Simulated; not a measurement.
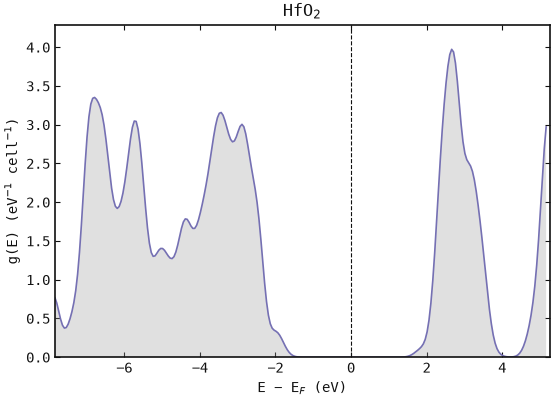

Density of states. Energies are counted from the Fermi level, put mid-gap where there is a gap. The curve is built from the levels of the k mesh with Gaussians 0.4 eV wide, which also blur the band edges.

System: HfO2, space group Fm-3m (No. 225), 3 atoms in the cell, fluorite type.

Space group Fm-3m (No. 225). a = 5.058 Å, b = 5.058 Å, c = 5.058 Å, α = 90.00°, β = 90.00°, γ = 90.00°
```csv
atom,site,symmetry,x,y,z
Hf,4a,m-3m,0.0000,0.0000,0.0000
O,8c,-43m,0.2500,0.7500,0.7500
```

Method: DFT, PBEsol, plane waves, PAW, no spin polarisation, 6×6×6 k mesh, 420 eV cutoff.

Metal or insulator, going by the density of states?

Answer. There is a gap; over the k points computed it is 3.67 eV (direct among those points).

Spin-orbit coupling is left out, which matters for Hf.

Run time: the PBEsol single point behind this (3 atoms in its input) took 0.54 s on 4 threads of Arm Neoverse V1, with a peak memory of 0.29 GiB. The host was shared, and the program was a development build.
